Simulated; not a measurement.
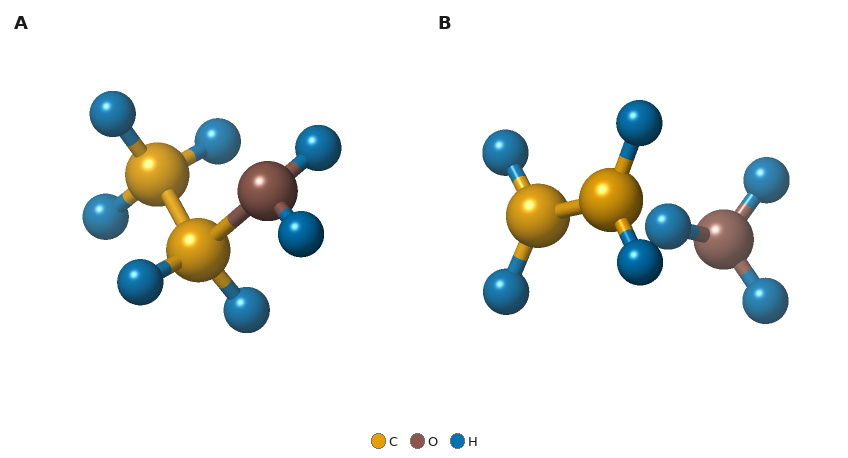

2 stationary structures of one formula. Charge +1, singlet. Geometries: PBE0-D4/def2-TZVP. Electronic energies: RHF-CCSD(T) (frozen core)/def2-TZVPP, without zero-point energy. No frequency run is at hand to confirm each as a minimum. Each is one conformer, not always the lowest.

Question: Which is lowest in energy, and by how much?

Answer: A is lowest; B lies 15.0 kcal/mol above it.

Of two timed runs behind this (CCSD(T)/def2-TZVPP; inputs of 10 atoms), the shorter took 40 s of wall time and the longer 41 s, on 2 threads of Arm Neoverse V2. The hosts were shared, so the times are rough. The program was a development build.
